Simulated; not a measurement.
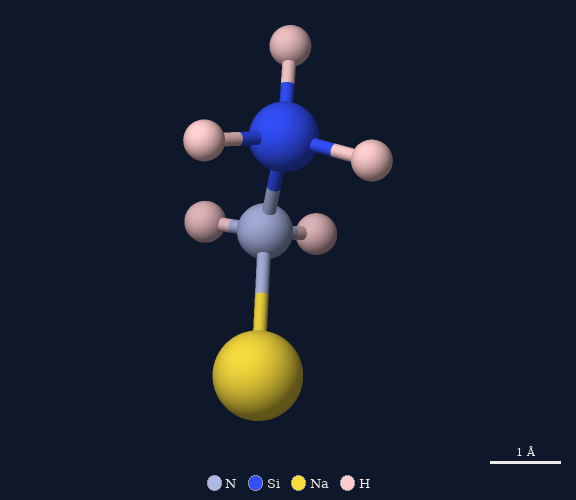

(Drawn from a calculation with the program.)

The picture shows a molecular structure as a ball-and-stick model. Every bond is drawn as one stick, whatever its order.

Charge +1, singlet.

Describe the molecule.

It has 8 atoms: 5 hydrogen, 1 nitrogen, 1 sodium and 1 silicon (H₅NNaSi⁺). Coordination: 1 N tetrahedral; 1 Si tetrahedral.

The PBE0-D4/def2-TZVP run behind this (8 atoms in its input) took 22 s on 2 threads of Arm Neoverse V1. The host was shared, so the time is rough. The program was a development build.
